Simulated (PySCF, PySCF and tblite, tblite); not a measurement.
# C6H8O2: conformers and averaged spectra

Aim: find the conformers of C6H8O2 (`O=C[C@@H]1CC=COC1`), weigh them, and average their properties.

Programs: PySCF 2.14.0 with density-fitted response routines of our own, and tblite 0.8.0. All values are computed, except where a source is named. Atoms count from 0 throughout.

## 1. The starting structure

16 atoms, charge 0, multiplicity 1; geometry from: MMFF94s geometry.

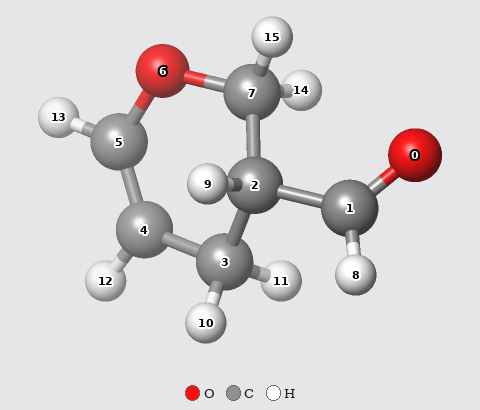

The starting geometry (oxygen red, carbon grey, hydrogen white), atoms numbered.

## 2. GFN2-xTB relaxation, conformer 1

Job settings and geometry (Å):

```
{"job": {"xc": "GFN2-xTB", "basis": "xTB", "kind": "relax"}, "charge": 0, "multiplicity": 1}
O     -2.841000    -0.762300     0.295000
C     -2.156700     0.217200     0.016500
C     -0.669000     0.310200     0.330100
C      0.083900     0.658000    -0.963000
C      1.547300     0.397100    -0.776300
C      2.021300    -0.293100     0.254300
O      1.269600    -0.878400     1.229600
C     -0.125600    -0.971300     0.931500
H     -2.596600     1.104500    -0.437100
H     -0.548500     1.129900     1.051800
H     -0.081400     1.702600    -1.211900
H     -0.286000     0.056100    -1.800900
H      2.228700     0.817400    -1.505600
H      3.086500    -0.444900     0.441800
H     -0.286700    -1.822500     0.257300
H     -0.653300    -1.211700     1.875400
```

Launch:

```
$ OMP_NUM_THREADS=1 python ens_run.py task.json out
```

This one command runs the whole study; its stages follow in the order run.

The log of the run:

```text
step      E/eV     max force
  0    -680.69991    2.454
  1    -680.71404    2.936
  2    -680.76116    0.313
  3    -680.76470    0.195
  4    -680.77045    0.196
  5    -680.77185    0.180
  6    -680.77305    0.100
  7    -680.77385    0.067
  8    -680.77419    0.056
  9    -680.77441    0.040
 10    -680.77441    0.040
 11    -680.77451    0.036
 12    -680.77487    0.040
 13    -680.77500    0.038
 14    -680.77529    0.078
 15    -680.77558    0.086
 16    -680.77579    0.044
 17    -680.77601    0.042
 18    -680.77633    0.068
 19    -680.77661    0.073
 20    -680.77689    0.039
 21    -680.77703    0.027
 22    -680.77713    0.029
 23    -680.77729    0.049
 24    -680.77756    0.059
 25    -680.77791    0.068
 26    -680.77822    0.052
 27    -680.77845    0.036
 28    -680.77863    0.037
 29    -680.77882    0.042
 30    -680.77902    0.048
 31    -680.77920    0.036
 32    -680.77935    0.030
 33    -680.77949    0.027
 34    -680.77960    0.022
 35    -680.77968    0.019
 36    -680.77973    0.014
 37    -680.77976    0.014
 38    -680.77979    0.011
 39    -680.77981    0.010
 40    -680.77982    0.011
 41    -680.77984    0.010
 42    -680.77985    0.009
 43    -680.77986    0.008
 44    -680.77987    0.008
 45    -680.77988    0.010
 46    -680.77989    0.007
 47    -680.77989    0.004
```

Relaxing gained 0.080 eV and moved the atoms by 0.06 Å on average (rms).

GFN2-xTB relaxation, conformer 2:

Job settings and geometry (Å):

```
{"job": {"xc": "GFN2-xTB", "basis": "xTB", "kind": "relax"}, "charge": 0, "multiplicity": 1}
O     -2.720300     1.246800    -0.272200
C     -1.538100     0.995200    -0.392300
C     -0.915300    -0.298100     0.129500
C      0.036500     0.003900     1.267000
C      1.407300     0.335800     0.791700
C      1.754700     0.189800    -0.499500
O      0.960100    -0.309800    -1.487900
C     -0.209200    -0.992600    -1.020000
H     -0.838000     1.709400    -0.851600
H     -1.754600    -0.920200     0.492300
H      0.115400    -0.889400     1.917900
H     -0.343200     0.813800     1.899100
H      2.117800     0.741100     1.507300
H      2.729300     0.482700    -0.894700
H     -0.887800    -1.089600    -1.884300
H      0.077800    -2.009900    -0.713700
```

The log of the run:

```text
step      E/eV     max force
  0    -680.67361    1.338
  1    -680.71614    1.631
  2    -680.73836    0.466
  3    -680.74285    0.278
  4    -680.74663    0.173
  5    -680.74973    0.145
  6    -680.75153    0.089
  7    -680.75281    0.101
  8    -680.75416    0.094
  9    -680.75512    0.086
 10    -680.75573    0.077
 11    -680.75620    0.063
 12    -680.75679    0.063
 13    -680.75758    0.081
 14    -680.75858    0.091
 15    -680.75976    0.090
 16    -680.76107    0.112
 17    -680.76244    0.098
 18    -680.76369    0.092
 19    -680.76478    0.089
 20    -680.76568    0.067
 21    -680.76635    0.064
 22    -680.76680    0.057
 23    -680.76711    0.045
 24    -680.76743    0.046
 25    -680.76780    0.061
 26    -680.76813    0.055
 27    -680.76837    0.038
 28    -680.76837    0.038
 29    -680.76848    0.033
 30    -680.76878    0.053
 31    -680.76887    0.058
 32    -680.76900    0.044
 33    -680.76932    0.057
 34    -680.76945    0.039
 35    -680.76966    0.044
 36    -680.76990    0.041
 37    -680.77004    0.036
 38    -680.77028    0.039
 39    -680.77049    0.043
 40    -680.77070    0.036
 41    -680.77086    0.035
 42    -680.77099    0.029
 43    -680.77108    0.019
 44    -680.77113    0.018
 45    -680.77118    0.019
 46    -680.77124    0.022
 47    -680.77129    0.021
 48    -680.77134    0.023
 49    -680.77140    0.022
 50    -680.77145    0.019
 51    -680.77151    0.020
 52    -680.77157    0.018
 53    -680.77166    0.024
 54    -680.77178    0.028
 55    -680.77191    0.027
 56    -680.77201    0.021
 57    -680.77206    0.018
 58    -680.77210    0.015
 59    -680.77215    0.017
 60    -680.77220    0.020
 61    -680.77225    0.017
 62    -680.77227    0.011
 63    -680.77229    0.013
 64    -680.77232    0.013
 65    -680.77235    0.013
 66    -680.77238    0.013
 67    -680.77240    0.010
 68    -680.77241    0.009
 69    -680.77243    0.011
 70    -680.77244    0.011
 71    -680.77246    0.010
 72    -680.77247    0.009
 73    -680.77249    0.011
 74    -680.77252    0.013
 75    -680.77256    0.018
 76    -680.77261    0.020
 77    -680.77268    0.023
 78    -680.77276    0.026
 79    -680.77285    0.023
 80    -680.77291    0.017
 81    -680.77294    0.038
 82    -680.77296    0.030
 83    -680.77299    0.014
 84    -680.77304    0.024
 85    -680.77306    0.015
 86    -680.77309    0.013
 87    -680.77311    0.013
 88    -680.77313    0.011
 89    -680.77315    0.013
 90    -680.77317    0.011
 91    -680.77320    0.018
 92    -680.77323    0.019
 93    -680.77326    0.013
 94    -680.77329    0.011
 95    -680.77331    0.009
 96    -680.77332    0.010
 97    -680.77333    0.010
 98    -680.77334    0.008
 99    -680.77334    0.006
100    -680.77335    0.005
101    -680.77335    0.005
102    -680.77335    0.006
103    -680.77336    0.003
```

Relaxing gained 0.100 eV and moved the atoms by 0.14 Å on average (rms).

## 3. GFN2-xTB relaxation, conformer 3

Job settings and geometry (Å):

```
{"job": {"xc": "GFN2-xTB", "basis": "xTB", "kind": "relax"}, "charge": 0, "multiplicity": 1}
O      2.807300    -0.658100    -0.557000
C      2.116500     0.339500    -0.309400
C      0.724500     0.286600     0.247200
C      0.146700    -1.120500     0.274100
C     -1.339800    -1.094000     0.466500
C     -2.047500     0.032200     0.287400
O     -1.526600     1.243100    -0.104800
C     -0.181100     1.179600    -0.604400
H      2.556900     1.341800    -0.415900
H      0.743500     0.688700     1.270400
H      0.600800    -1.683700     1.109900
H      0.375200    -1.683400    -0.634500
H     -1.846900    -2.006000     0.767500
H     -3.104700     0.105000     0.462500
H     -0.226300     0.835600    -1.647800
H      0.193900     2.202400    -0.623300
```

The log of the run:

```text
step      E/eV     max force
  0    -680.63212    3.065
  1    -680.64964    4.011
  2    -680.73724    0.488
  3    -680.74333    0.243
  4    -680.74985    0.264
  5    -680.75245    0.166
  6    -680.75499    0.147
  7    -680.75604    0.134
  8    -680.75680    0.055
  9    -680.75709    0.055
 10    -680.75732    0.064
 11    -680.75758    0.084
 12    -680.75795    0.077
 13    -680.75834    0.048
 14    -680.75867    0.040
 15    -680.75895    0.044
 16    -680.75927    0.054
 17    -680.75965    0.063
 18    -680.76005    0.059
 19    -680.76037    0.043
 20    -680.76060    0.041
 21    -680.76079    0.034
 22    -680.76079    0.034
 23    -680.76089    0.031
 24    -680.76105    0.032
 25    -680.76112    0.038
 26    -680.76126    0.041
 27    -680.76142    0.044
 28    -680.76150    0.040
 29    -680.76160    0.029
 30    -680.76174    0.031
 31    -680.76182    0.033
 32    -680.76189    0.027
 33    -680.76195    0.016
 34    -680.76201    0.023
 35    -680.76208    0.027
 36    -680.76214    0.026
 37    -680.76223    0.023
 38    -680.76234    0.026
 39    -680.76244    0.031
 40    -680.76255    0.033
 41    -680.76268    0.031
 42    -680.76282    0.028
 43    -680.76296    0.028
 44    -680.76307    0.023
 45    -680.76315    0.022
 46    -680.76323    0.019
 47    -680.76330    0.021
 48    -680.76335    0.016
 49    -680.76339    0.016
 50    -680.76342    0.016
 51    -680.76346    0.017
 52    -680.76350    0.018
 53    -680.76353    0.011
 54    -680.76355    0.011
 55    -680.76357    0.010
 56    -680.76359    0.012
 57    -680.76361    0.010
 58    -680.76364    0.011
 59    -680.76366    0.010
 60    -680.76368    0.010
 61    -680.76369    0.009
 62    -680.76370    0.008
 63    -680.76371    0.010
 64    -680.76372    0.011
 65    -680.76374    0.012
 66    -680.76376    0.009
 67    -680.76377    0.008
 68    -680.76378    0.009
 69    -680.76380    0.012
 70    -680.76382    0.013
 71    -680.76384    0.011
 72    -680.76386    0.010
 73    -680.76387    0.009
 74    -680.76388    0.008
 75    -680.76389    0.006
 76    -680.76389    0.005
 77    -680.76390    0.005
 78    -680.76390    0.005
 79    -680.76391    0.008
 80    -680.76392    0.007
 81    -680.76392    0.007
 82    -680.76393    0.007
 83    -680.76394    0.006
 84    -680.76395    0.010
 85    -680.76396    0.009
 86    -680.76397    0.008
 87    -680.76398    0.009
 88    -680.76399    0.008
 89    -680.76400    0.011
 90    -680.76400    0.004
```

The energy fell by 0.132 eV, and the atoms moved 0.09 Å (root mean square).

GFN2-xTB relaxation, conformer 4:

Job settings and geometry (Å):

```
{"job": {"xc": "GFN2-xTB", "basis": "xTB", "kind": "relax"}, "charge": 0, "multiplicity": 1}
O     -3.147000     0.024800    -0.400700
C     -2.133400     0.033100     0.261700
C     -0.741100     0.097400    -0.324100
C      0.031500    -1.157100     0.008700
C      1.500000    -0.946300    -0.145900
C      2.013000     0.278500    -0.311800
O      1.310900     1.453100    -0.284900
C     -0.022500     1.332100     0.221300
H     -2.173600    -0.035000     1.374100
H     -0.842700     0.184100    -1.413800
H     -0.298200    -1.984800    -0.636900
H     -0.163100    -1.491400     1.049400
H      2.147000    -1.812200    -0.172600
H      3.072400     0.467000    -0.499600
H      0.008400     1.324600     1.316500
H     -0.569100     2.241200    -0.052800
```

The log of the run:

```text
step      E/eV     max force
  0    -680.68524    1.212
  1    -680.71577    1.413
  2    -680.73297    0.339
  3    -680.73835    0.261
  4    -680.74573    0.276
  5    -680.74966    0.193
  6    -680.75146    0.080
  7    -680.75246    0.084
  8    -680.75340    0.088
  9    -680.75421    0.083
 10    -680.75492    0.064
 11    -680.75561    0.069
 12    -680.75634    0.073
 13    -680.75705    0.059
 14    -680.75764    0.071
 15    -680.75811    0.069
 16    -680.75852    0.057
 17    -680.75887    0.049
 18    -680.75914    0.037
 19    -680.75914    0.037
 20    -680.75925    0.035
 21    -680.75945    0.060
 22    -680.75952    0.058
 23    -680.75962    0.058
 24    -680.76003    0.047
 25    -680.76017    0.058
 26    -680.76045    0.054
 27    -680.76082    0.036
 28    -680.76101    0.036
 29    -680.76127    0.046
 30    -680.76150    0.053
 31    -680.76180    0.046
 32    -680.76215    0.044
 33    -680.76254    0.047
 34    -680.76284    0.040
 35    -680.76305    0.038
 36    -680.76323    0.033
 37    -680.76345    0.034
 38    -680.76367    0.032
 39    -680.76381    0.023
 40    -680.76388    0.019
 41    -680.76395    0.018
 42    -680.76402    0.020
 43    -680.76409    0.022
 44    -680.76413    0.016
 45    -680.76416    0.013
 46    -680.76419    0.012
 47    -680.76421    0.008
 48    -680.76422    0.006
 49    -680.76422    0.005
 50    -680.76423    0.005
 51    -680.76423    0.005
 52    -680.76424    0.005
 53    -680.76424    0.005
 54    -680.76425    0.005
 55    -680.76425    0.006
 56    -680.76426    0.007
 57    -680.76426    0.004
 58    -680.76426    0.003
```

Relaxing gained 0.079 eV and moved the atoms by 0.08 Å on average (rms).

## 4. Shieldings, conformer 1: PBE0/pcSseg-1

Job settings and geometry (Å):

```
{"job": {"xc": "PBE0", "basis": "pcSseg-1", "kind": "nmr", "pop": true}, "charge": 0, "multiplicity": 1}
O     -2.858120    -0.705520     0.305617
C     -2.153290     0.234725     0.073731
C     -0.673602     0.306359     0.320428
C      0.073716     0.616991    -0.986303
C      1.543270     0.411925    -0.757498
C      2.005039    -0.268762     0.283471
O      1.250924    -0.895126     1.220755
C     -0.123063    -0.995180     0.906029
H     -2.561819     1.161170    -0.378530
H     -0.486700     1.122782     1.028677
H     -0.115517     1.647069    -1.296673
H     -0.283938    -0.039199    -1.787066
H      2.227160     0.858978    -1.458320
H      3.058118    -0.385691     0.492322
H     -0.276980    -1.808823     0.185183
H     -0.632798    -1.252754     1.836766
```

The log of the run:

```text
coarse grid: 13648 points
cycle   1  E = -383.1681394057  dE =  1.381e+00  |g| = 8.549e-01  |ddm| = 3.632e+00
cycle   2  E = -382.7840299842  dE =  3.841e-01  |g| = 1.657e+00  |ddm| = 2.323e+00
cycle   3  E = -383.3044408919  dE = -5.204e-01  |g| = 1.818e-01  |ddm| = 1.786e+00
cycle   4  E = -383.3104912655  dE = -6.050e-03  |g| = 8.152e-02  |ddm| = 1.995e-01
cycle   5  E = -383.3117772901  dE = -1.286e-03  |g| = 1.740e-02  |ddm| = 7.008e-02
cycle   6  E = -383.3118374070  dE = -6.012e-05  |g| = 6.112e-03  |ddm| = 1.643e-02
cycle   7  E = -383.3118452973  dE = -7.890e-06  |g| = 1.597e-03  |ddm| = 5.711e-03
final grid: 132640 points
cycle   8  E = -383.3817684463  dE = -1.579e-05  |g| = 1.563e-02  |ddm| = 2.973e-02
cycle   9  E = -383.3816584324  dE =  1.100e-04  |g| = 2.895e-02  |ddm| = 3.242e-02
cycle  10  E = -383.3818132306  dE = -1.548e-04  |g| = 2.861e-03  |ddm| = 2.278e-02
cycle  11  E = -383.3818149555  dE = -1.725e-06  |g| = 3.053e-04  |ddm| = 2.272e-03
cycle  12  E = -383.3818149687  dE = -1.326e-08  |g| = 1.599e-04  |ddm| = 3.562e-04
cycle  13  E = -383.3818149734  dE = -4.705e-09  |g| = 3.740e-05  |ddm| = 1.493e-04
cycle  14  E = -383.3818149737  dE = -2.100e-10  |g| = 1.848e-05  |ddm| = 4.772e-05
converged SCF energy = -383.3818149737

GIAO shielding tensors (ppm)
atom      isotropic    diamagn.    paramagn.     s11        s22        s33       span
  0 O     -344.761     398.433    -743.193   -980.427   -442.709    388.854   1369.281
  1 C      -19.983     246.149    -266.132   -114.713    -34.257     89.021    203.733
  2 C      138.635     254.086    -115.451    112.063    143.703    160.138     48.075
  3 C      161.670     248.154     -86.484    152.413    159.472    173.126     20.714
  4 C       84.748     257.258    -172.510    -10.168    101.498    162.915    173.084
  5 C       33.566     247.790    -214.224    -71.311     61.142    110.868    182.179
  6 O      225.309     395.452    -170.143    114.751    226.570    334.606    219.855
  7 C      119.366     246.041    -126.675     95.589    106.267    156.241     60.652
  8 H       21.599      27.399      -5.800     18.955     19.905     25.936      6.981
  9 H       29.180      32.513      -3.334     25.193     28.424     33.921      8.728
 10 H       29.363      30.817      -1.454     25.195     26.975     35.919     10.723
 11 H       29.722      30.916      -1.194     26.234     27.184     35.749      9.516
 12 H       26.797      30.807      -4.009     24.334     27.467     28.590      4.256
 13 H       25.105      28.606      -3.501     22.194     25.871     27.248      5.055
 14 H       27.901      31.111      -3.210     23.504     27.532     32.667      9.163
 15 H       27.117      30.175      -3.057     22.585     27.395     31.371      8.786
```

Run time: 15 s. Hardware: 1 thread of AMD EPYC 9R45, shared host.

Key values: HOMO -6.66 eV, LUMO -0.85 eV; dipole 2.52 D.

## 5. Shieldings, conformer 2: PBE0/pcSseg-1

Job settings and geometry (Å):

```
{"job": {"xc": "PBE0", "basis": "pcSseg-1", "kind": "nmr", "pop": false}, "charge": 0, "multiplicity": 1}
O     -2.621461     1.283507    -0.558634
C     -1.465321     1.029897    -0.371140
C     -0.948117    -0.286313     0.145919
C      0.045730    -0.058898     1.292833
C      1.372435     0.373951     0.744407
C      1.688718     0.228935    -0.535445
O      0.900903    -0.342881    -1.483713
C     -0.223076    -1.032354    -0.989345
H     -0.670518     1.770874    -0.577554
H     -1.797725    -0.893317     0.470614
H      0.156036    -0.982786     1.869150
H     -0.339757     0.702695     1.975719
H      2.070018     0.836058     1.421915
H      2.618930     0.573281    -0.962095
H     -0.886126    -1.179708    -1.845493
H      0.091732    -2.013998    -0.608548
```

The log of the run:

```text
coarse grid: 13648 points
cycle   1  E = -383.1672806714  dE =  1.379e+00  |g| = 8.548e-01  |ddm| = 3.608e+00
cycle   2  E = -382.8029733402  dE =  3.643e-01  |g| = 1.628e+00  |ddm| = 2.091e+00
cycle   3  E = -383.3026256196  dE = -4.997e-01  |g| = 1.896e-01  |ddm| = 1.592e+00
cycle   4  E = -383.3093864355  dE = -6.761e-03  |g| = 7.967e-02  |ddm| = 2.021e-01
cycle   5  E = -383.3105591304  dE = -1.173e-03  |g| = 1.786e-02  |ddm| = 6.453e-02
cycle   6  E = -383.3106181254  dE = -5.899e-05  |g| = 6.496e-03  |ddm| = 1.615e-02
cycle   7  E = -383.3106261574  dE = -8.032e-06  |g| = 1.341e-03  |ddm| = 5.304e-03
final grid: 132640 points
cycle   8  E = -383.3798957302  dE = -1.163e-05  |g| = 1.637e-02  |ddm| = 2.890e-02
cycle   9  E = -383.3797697684  dE =  1.260e-04  |g| = 3.054e-02  |ddm| = 3.210e-02
cycle  10  E = -383.3799455471  dE = -1.758e-04  |g| = 2.637e-03  |ddm| = 2.239e-02
cycle  11  E = -383.3799469301  dE = -1.383e-06  |g| = 3.945e-04  |ddm| = 1.875e-03
cycle  12  E = -383.3799469510  dE = -2.090e-08  |g| = 2.013e-04  |ddm| = 4.480e-04
cycle  13  E = -383.3799469589  dE = -7.853e-09  |g| = 5.036e-05  |ddm| = 2.090e-04
cycle  14  E = -383.3799469594  dE = -5.073e-10  |g| = 2.022e-05  |ddm| = 5.763e-05
converged SCF energy = -383.3799469594

GIAO shielding tensors (ppm)
atom      isotropic    diamagn.    paramagn.     s11        s22        s33       span
  0 O     -366.771     395.580    -762.352  -1006.526   -452.197    358.409   1364.936
  1 C      -21.073     249.889    -270.963   -118.921    -42.482     98.184    217.105
  2 C      139.402     252.123    -112.720    117.533    125.611    175.063     57.530
  3 C      162.845     246.561     -83.716    150.335    165.742    172.457     22.123
  4 C       84.249     257.486    -173.237    -13.568    100.285    166.028    179.596
  5 C       33.169     248.480    -215.311    -72.037     61.398    110.146    182.184
  6 O      228.877     394.974    -166.096    112.540    233.979    340.113    227.572
  7 C      117.472     244.978    -127.506     93.059    107.422    151.935     58.875
  8 H       21.496      29.095      -7.599     18.863     19.502     26.123      7.260
  9 H       29.644      32.341      -2.697     26.321     28.329     34.281      7.960
 10 H       29.030      29.847      -0.817     24.795     26.754     35.541     10.746
 11 H       29.594      30.152      -0.558     25.212     27.868     35.703     10.491
 12 H       26.745      30.809      -4.064     24.431     27.540     28.263      3.832
 13 H       24.904      28.882      -3.978     21.952     25.616     27.143      5.191
 14 H       27.158      29.397      -2.240     22.956     27.109     31.408      8.453
 15 H       27.480      29.869      -2.389     22.823     26.818     32.800      9.977
```

Wall time 13 s (1 thread of AMD EPYC 9R45, shared host).

Key values: HOMO -6.80 eV, LUMO -0.70 eV; dipole 2.82 D.

(Continued in part 2 of 4.)
